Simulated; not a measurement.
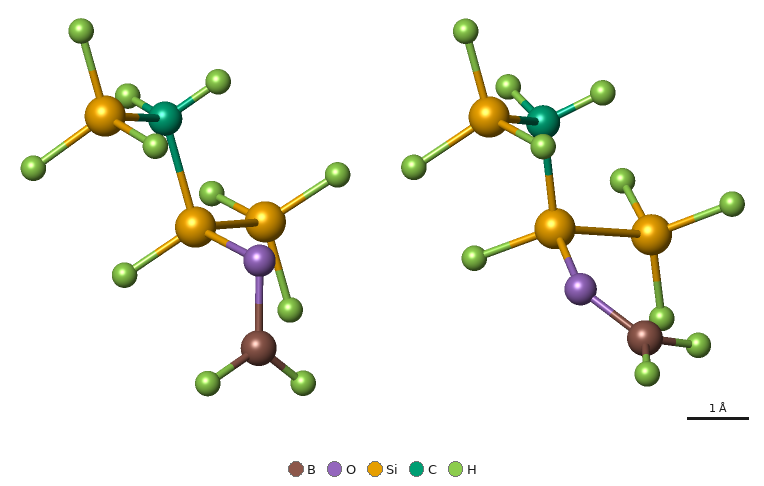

Two geometries of CH11BOSi3, drawn at one scale. One is the start of a relaxation, the other its converged end. The picture is a ball-and-stick view, seen from a free direction.

Method: RKS B3LYP-D4/6-31G*. Set-up: no spin polarisation; force threshold 0.02 eV/Å; at most 50 steps.

Which geometry has the lower energy?

The right one is the relaxed one. The run was meant to prepare an end point of a later path (hydrogen shift) calculation, from a guessed geometry; whether the relaxed structure still is that end point isn't judged here. The atom that moves furthest after the best rigid fit is the O atom (1.12 Å). By element the largest moves are O 1.12 Å, H 1.08 Å, Si 0.45 Å, B 0.22 Å, C 0.10 Å. Near-neighbour distances that change, for instance: B–O 1.439 → 1.350 Å, B–H 1.118 → 1.204 Å, H–Si 1.411 → 1.488 Å, Si–Si 2.277 → 2.352 Å. Bond angles that change, for instance: B–O–Si 105.1° → 133.1°, Si–Si–H 105.1° → 112.8°, Si–Si–C 105.3° → 111.9°. Among other motions, groups turn about B–O by about 90°, O–Si by about 80°. Over 17 accepted moves (18 points after the start) the energy falls by 26.2 kcal/mol. The largest force component goes from 4 to 0.0065 eV/Å. The line search rejected the trial step at point 10 of the run, counted from 0.

The B3LYP-D4/6-31G* relaxation behind this (17 atoms in its input) needed 53 s on 2 threads of AMD EPYC 9R45 (Zen 5), with a peak memory of 0.35 GiB. Launch command: `dft run input.yaml --threads 2 --pin off --max-ram 3072MiB --backend cpu --events-out ev --progress --plain --runs-dir out`. The host was shared, and the program was a development build.
